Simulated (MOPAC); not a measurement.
Property calculation, with input and output: C₃H₉FOSi

The run: property calculation of C₃H₉FOSi. Method and program: PM6-D3H4X, closed shell, dispersion D3H4X (MOPAC 23.2.5).

The geometry was optimised with PM6-D3H4X.

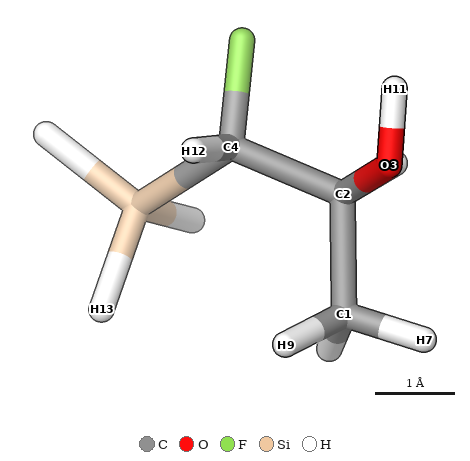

*The structure (stick view, seen at a tilt; atoms are numbered from 1 in the order of the input).*

### Key numbers

- outcome: converged
- total energy: −48.720138 hartree
- dispersion energy: −0.002811 hartree
- heat of formation: −100.95 kcal/mol
- basis functions: 38
- HOMO: −10.34 eV
- LUMO: 0.05 eV
- dipole moment: 1.81 D
- hardware: 1 thread of Arm Neoverse N1, 54 GiB of memory available, shared host
- peak memory: 0.12 GiB

### Notes

MOPAC's energies along a path are heats of formation.

### The input (input.mop)
```
PM6-D3H4X SUPER PRTINT DISP 1SCF AUX(PRECISION=6) T=10M THREADS=1
C3H9FOSi charge 0

C     -0.245089 +1    -1.628070 +1     0.052039 +1
C      0.546322 +1    -0.515827 +1    -0.632982 +1
O      1.907047 +1    -1.003222 +1    -0.574699 +1
C      0.462280 +1     0.842855 +1     0.088117 +1
F      1.014581 +1     1.791998 +1    -0.751177 +1
Si    -1.272297 +1     1.442709 +1     0.617988 +1
H      0.107755 +1    -2.606422 +1    -0.360883 +1
H     -1.335007 +1    -1.525210 +1    -0.138722 +1
H     -0.043693 +1    -1.639096 +1     1.147776 +1
H      0.269087 +1    -0.422845 +1    -1.711335 +1
H      2.528019 +1    -0.385272 +1    -1.002467 +1
H      1.141330 +1     0.814998 +1     0.988298 +1
H     -1.680418 +1     0.649782 +1     1.804552 +1
H     -2.249124 +1     1.255769 +1    -0.481887 +1
H     -1.172594 +1     2.877153 +1     0.984782 +1
```

Launch command:
```bash
mopac input.mop
```

### What the program printed
```
MOPAC v23.2.5
PM6-D3H4X CALCULATION RESULTS

 *  PM6-D3H4   - CORRECT DISPERSION AND HYDROGEN BOND TERMS USING THE D3H4 METHOD
 *  1SCF       - DO 1 SCF AND THEN STOP
 *  THREADS=1  - MULTI-THREADING NOT USED
 *  PRTINT     - INTERATOMIC DISTANCES TO BE PRINTED
 *  AUX        - OUTPUT AUXILIARY INFORMATION
 *  DISP       - PRINT DISPERSION AND HYDROGEN BOND ENERGIES
 *  SUPER      - PRINT SUPERDELOCALIZABILITIES
PM6-D3H4X SUPER PRTINT DISP 1SCF AUX(PRECISION=6) T=10M THREADS=1
 C3H9FOSi charge 0

   ATOM   CHEMICAL          X               Y               Z
  NUMBER   SYMBOL      (ANGSTROMS)     (ANGSTROMS)     (ANGSTROMS)

     1       C         -0.24508900  *  -1.62807000  *   0.05203900  *
     2       C          0.54632200  *  -0.51582700  *  -0.63298200  *
     3       O          1.90704700  *  -1.00322200  *  -0.57469900  *
     4       C          0.46228000  *   0.84285500  *   0.08811700  *
     5       F          1.01458100  *   1.79199800  *  -0.75117700  *
     6      Si         -1.27229700  *   1.44270900  *   0.61798800  *
     7       H          0.10775500  *  -2.60642200  *  -0.36088300  *
     8       H         -1.33500700  *  -1.52521000  *  -0.13872200  *
     9       H         -0.04369300  *  -1.63909600  *   1.14777600  *
    10       H          0.26908700  *  -0.42284500  *  -1.71133500  *
    11       H          2.52801900  *  -0.38527200  *  -1.00246700  *
    12       H          1.14133000  *   0.81499800  *   0.98829800  *
    13       H         -1.68041800  *   0.64978200  *   1.80455200  *
    14       H         -2.24912400  *   1.25576900  *  -0.48188700  *
    15       H         -1.17259400  *   2.87715300  *   0.98478200  *

          CARTESIAN COORDINATES

    NO.       ATOM           X           Y           Z

     1         C         -0.2451     -1.6281      0.0520
     2         C          0.5463     -0.5158     -0.6330
     3         O          1.9070     -1.0032     -0.5747
     4         C          0.4623      0.8429      0.0881
     5         F          1.0146      1.7920     -0.7512
     6        Si         -1.2723      1.4427      0.6180
     7         H          0.1078     -2.6064     -0.3609
     8         H         -1.3350     -1.5252     -0.1387
     9         H         -0.0437     -1.6391      1.1478
    10         H          0.2691     -0.4228     -1.7113
    11         H          2.5280     -0.3853     -1.0025
    12         H          1.1413      0.8150      0.9883
    13         H         -1.6804      0.6498      1.8046
    14         H         -2.2491      1.2558     -0.4819
    15         H         -1.1726      2.8772      0.9848

           Empirical Formula: C3 H9 O F Si  =    15 atoms

      MOLECULAR POINT GROUP   :   C1

      RHF CALCULATION, NO. OF DOUBLY OCCUPIED LEVELS = 19

            INTERATOMIC DISTANCES

                  C  1       C  2       O  3       C  4       F  5      Si  6
 ------------------------------------------------------------------------------
     C    1   0.000000
     C    2   1.527308   0.000000
     O    3   2.326999   1.446556   0.000000
     C    4   2.570436   1.540475   2.436119   0.000000
     F    5   3.732129   2.357815   2.939540   1.382144   0.000000
    Si    6   3.287117   2.950960   4.184891   1.910326   2.688201   0.000000
     H    7   1.119007   2.153362   2.419384   3.496398   4.507856   4.388416
     H    8   1.111257   2.191471   3.312622   2.981514   4.110904   3.063509
     H    9   1.114146   2.186538   2.678926   2.745718   4.061819   3.359712
     H   10   2.196914   1.117296   2.076461   2.208472   2.526498   3.358854
     H   11   3.216622   2.020071   0.974912   2.639119   2.663484   4.517720
     H   12   2.960966   2.180293   2.516984   1.127923   1.999092   2.521259
     H   13   3.212488   3.501227   4.611200   2.752196   3.885798   1.484328
     H   14   3.552149   3.312990   4.731322   2.801270   3.318408   1.482856
     H   15   4.693326   4.133297   5.193600   2.759563   2.995805   1.483950

                  H  7       H  8       H  9       H 10       H 11       H 12
 ------------------------------------------------------------------------------
     H    7   0.000000
     H    8   1.816573   0.000000
     H    9   1.798529   1.826346   0.000000
     H   10   2.572500   2.502287   3.122757   0.000000
     H   11   3.347061   4.119282   3.579011   2.367843   0.000000
     H   12   3.820299   3.588731   2.729888   3.095332   2.706788   0.000000
     H   13   4.299946   2.937042   2.889496   4.160836   5.163491   2.942079
     H   14   4.526151   2.947408   3.987477   3.266600   5.077905   3.721680
     H   15   5.789620   4.546365   4.658056   4.498608   5.318563   3.099474

                  H 13       H 14       H 15
 ------------------------------------------
     H   13   0.000000
     H   14   2.432786   0.000000
     H   15   2.427157   2.436990   0.000000

 -------------------------------------------------------------------------------
 PM6-D3H4X SUPER PRTINT DISP 1SCF AUX(PRECISION=6) T=10M THREADS=1
 C3H9FOSi charge 0

     1SCF WAS SPECIFIED, SO BFGS WAS NOT USED
     SCF FIELD WAS ACHIEVED

                              PM6-D3H4X CALCULATION

          FINAL HEAT OF FORMATION =       -100.95281 KCAL/MOL =    -422.38654 KJ/MOL

          TOTAL ENERGY            =     -30572.34809 KCAL/MOL = ELECTRONIC ENERGY + CORE-CORE REPULSION
          ENERGY OF ATOMS         =      30467.78539 KCAL/MOL
                              SUM =       -104.56270 KCAL/MOL
          DISPERSION ENERGY       =         -1.76393 KCAL/MOL
          H - H CORRECTION ENERGY =          5.37382 KCAL/MOL
                              SUM =       -100.95281 KCAL/MOL = FINAL HEAT OF FORMATION

          TOTAL ENERGY            =      -1325.74249 EV
          ELECTRONIC ENERGY       =      -4713.91335 EV
          CORE-CORE REPULSION     =       3388.17086 EV
          COSMO AREA              =        147.68 SQUARE ANGSTROMS
          COSMO VOLUME            =        146.50 CUBIC ANGSTROMS

          IONIZATION POTENTIAL    =         10.342927 EV
          HOMO LUMO ENERGIES (EV) =        -10.343  0.053
          NO. OF FILLED LEVELS    =         19
          MOLECULAR WEIGHT        =        108.1874         POINT GROUP:  C1

          MOLECULAR DIMENSIONS (Angstroms)

            Atom       Atom       Distance
            H    15    H     7     5.78962
            H    11    H    13     4.48223
            H    12    H    14     3.09655

          SCF CALCULATIONS        =          1

          WALL-CLOCK TIME         =      0.023 SECONDS
          COMPUTATION TIME        =      0.022 SECONDS

   ATOM   CHEMICAL          X               Y               Z
  NUMBER   SYMBOL      (ANGSTROMS)     (ANGSTROMS)     (ANGSTROMS)

     1       C         -0.24508900  *  -1.62807000  *   0.05203900  *
     2       C          0.54632200  *  -0.51582700  *  -0.63298200  *
     3       O          1.90704700  *  -1.00322200  *  -0.57469900  *
     4       C          0.46228000  *   0.84285500  *   0.08811700  *
     5       F          1.01458100  *   1.79199800  *  -0.75117700  *
     6      Si         -1.27229700  *   1.44270900  *   0.61798800  *
     7       H          0.10775500  *  -2.60642200  *  -0.36088300  *
     8       H         -1.33500700  *  -1.52521000  *  -0.13872200  *
     9       H         -0.04369300  *  -1.63909600  *   1.14777600  *
    10       H          0.26908700  *  -0.42284500  *  -1.71133500  *
    11       H          2.52801900  *  -0.38527200  *  -1.00246700  *
    12       H          1.14133000  *   0.81499800  *   0.98829800  *
    13       H         -1.68041800  *   0.64978200  *   1.80455200  *
    14       H         -2.24912400  *   1.25576900  *  -0.48188700  *
    15       H         -1.17259400  *   2.87715300  *   0.98478200  *

                             CARTESIAN COORDINATES

   1    C       -0.245089000    -1.628070000     0.052039000
   2    C        0.546322000    -0.515827000    -0.632982000
   3    O        1.907047000    -1.003222000    -0.574699000
   4    C        0.462280000     0.842855000     0.088117000
   5    F        1.014581000     1.791998000    -0.751177000
   6   Si       -1.272297000     1.442709000     0.617988000
   7    H        0.107755000    -2.606422000    -0.360883000
   8    H       -1.335007000    -1.525210000    -0.138722000
   9    H       -0.043693000    -1.639096000     1.147776000
  10    H        0.269087000    -0.422845000    -1.711335000
  11    H        2.528019000    -0.385272000    -1.002467000
  12    H        1.141330000     0.814998000     0.988298000
  13    H       -1.680418000     0.649782000     1.804552000
  14    H       -2.249124000     1.255769000    -0.481887000
  15    H       -1.172594000     2.877153000     0.984782000

            INTERATOMIC DISTANCES

                  C  1       C  2       O  3       C  4       F  5      Si  6
 ------------------------------------------------------------------------------
     C    1   0.000000
     C    2   1.527308   0.000000
     O    3   2.326999   1.446556   0.000000
     C    4   2.570436   1.540475   2.436119   0.000000
     F    5   3.732129   2.357815   2.939540   1.382144   0.000000
    Si    6   3.287117   2.950960   4.184891   1.910326   2.688201   0.000000
     H    7   1.119007   2.153362   2.419384   3.496398   4.507856   4.388416
     H    8   1.111257   2.191471   3.312622   2.981514   4.110904   3.063509
     H    9   1.114146   2.186538   2.678926   2.745718   4.061819   3.359712
     H   10   2.196914   1.117296   2.076461   2.208472   2.526498   3.358854
     H   11   3.216622   2.020071   0.974912   2.639119   2.663484   4.517720
     H   12   2.960966   2.180293   2.516984   1.127923   1.999092   2.521259
     H   13   3.212488   3.501227   4.611200   2.752196   3.885798   1.484328
     H   14   3.552149   3.312990   4.731322   2.801270   3.318408   1.482856
     H   15   4.693326   4.133297   5.193600   2.759563   2.995805   1.483950

                  H  7       H  8       H  9       H 10       H 11       H 12
 ------------------------------------------------------------------------------
     H    7   0.000000
     H    8   1.816573   0.000000
     H    9   1.798529   1.826346   0.000000
     H   10   2.572500   2.502287   3.122757   0.000000
     H   11   3.347061   4.119282   3.579011   2.367843   0.000000
     H   12   3.820299   3.588731   2.729888   3.095332   2.706788   0.000000
     H   13   4.299946   2.937042   2.889496   4.160836   5.163491   2.942079
     H   14   4.526151   2.947408   3.987477   3.266600   5.077905   3.721680
     H   15   5.789620   4.546365   4.658056   4.498608   5.318563   3.099474

                  H 13       H 14       H 15
 ------------------------------------------
     H   13   0.000000
     H   14   2.432786   0.000000
     H   15   2.427157   2.436990   0.000000

           Empirical Formula: C3 H9 O F Si  =    15 atoms

      MOLECULAR POINT GROUP   :   C1

                  EIGENVALUES
 -41.20230 -29.83528 -27.12858 -23.87382 -20.98012 -18.59016 -18.31265 -16.78030
 -16.43482 -16.02973 -14.37452 -13.98724 -13.51418 -12.78140 -12.43336 -11.75376
 -11.70907 -11.14195 -10.34293   0.05349   0.74723   0.79269   1.22437   1.39438
   2.14432   2.78134   3.10057   3.59753   3.92939   4.02968   4.31947   4.37125
   5.11889   5.43908   5.53268   5.67867   5.79970   6.46454

           SUPERDELOCALIZABILITIES

 Mulliken electronegativity:        5.144719
 Parr & Pople absolute hardness:    5.198208
 Schuurmann MO shift alpha:        -5.144719

 Ehomo:                           -10.342927
 Elumo:                             0.053489

  a   n        Dn(r)        De(r)   q(r) - Z(r)

  C   1    -0.339135    -0.452364    -4.515788
  C   2    -0.475408    -0.338408    -3.769484
  O   3    -0.155262    -0.706123    -6.582795
  C   4    -0.427776    -0.460827    -4.340524
  F   5    -0.104139    -0.550821    -7.173659
 Si   6    -2.126035    -0.449957    -3.727571

 Total:    -3.627755    -2.958501

  a   n        piS(r)

  C   1    -0.187902
  C   2    -0.186418
  O   3    -0.106721
  C   4    -0.206160
  F   5    -0.073318
 Si   6    -0.306408

 Total:    -1.066928

  a   n       homo-1         homo         lumo       lumo+1

  C   1     0.986670     0.396300     0.055852     0.301692
  C   2     5.256677     7.113537     0.161955     0.669488
  O   3    24.369867    53.675869     0.116910     0.136132
  C   4    31.400978    21.750903     6.701122     0.817041
  F   5     6.325412     3.294543     0.083994     1.452696
 Si   6    12.416759     6.938081    92.623544    92.448651

              NET ATOMIC CHARGES AND DIPOLE CONTRIBUTIONS

  ATOM NO.   TYPE          CHARGE      No. of ELECS.   s-Pop       p-Pop       d-Pop
    1          C          -0.515781        4.5158     1.09814     3.41764
    2          C           0.230506        3.7695     1.09555     2.67394
    3          O          -0.582798        6.5828     1.82012     4.76268
    4          C          -0.340516        4.3405     1.16268     3.17783
    5          F          -0.173660        7.1737     1.97210     5.20156
    6         Si           0.272426        3.7276     1.21764     1.96277     0.54716
    7          H           0.182999        0.8170     0.81700
    8          H           0.163153        0.8368     0.83685
    9          H           0.172984        0.8270     0.82702
   10          H           0.112036        0.8880     0.88796
   11          H           0.313634        0.6864     0.68637
   12          H           0.178974        0.8210     0.82103
   13          H          -0.006629        1.0066     1.00663
   14          H          -0.007001        1.0070     1.00700
   15          H          -0.000328        1.0003     1.00033
 DIPOLE           X         Y         Z       TOTAL
 POINT-CHG.    -3.316     0.262     0.974     3.466
 HYBRID         1.578     0.018    -0.536     1.666
 SUM           -1.738     0.280     0.438     1.814

          ATOMIC ORBITAL ELECTRON POPULATIONS

     Atom    s        px        py        pz      x^2-y^2     xz        z^2       yz        xy
    1  C   1.09814   1.12704   1.12012   1.17048
    2  C   1.09555   0.75971   0.88883   1.02541
    3  O   1.82012   1.30401   1.59833   1.86033
    4  C   1.16268   1.21911   0.94802   1.01070
    5  F   1.97210   1.86429   1.62675   1.71052
    6 Si   1.21764   0.54950   0.70805   0.70522   0.16011   0.15889   0.07801   0.10614   0.04401
    7  H   0.81700
    8  H   0.83685
    9  H   0.82702
   10  H   0.88796
   11  H   0.68637
   12  H   0.82103
   13  H   1.00663
   14  H   1.00700
   15  H   1.00033

 *                    *
 * JOB ENDED NORMALLY *
 *                    *

 TOTAL JOB TIME:             0.04 SECONDS

 == MOPAC DONE ==
```

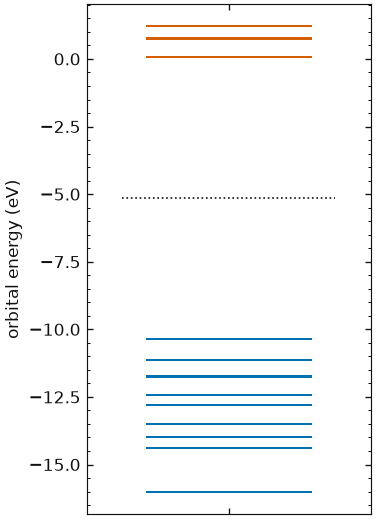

*Orbital energies near the frontier; the dotted line parts filled from empty levels, and levels within 0.02 eV of each other stand side by side.*

Highest filled −10.34 eV, lowest empty 0.05 eV, 10.39 eV apart.
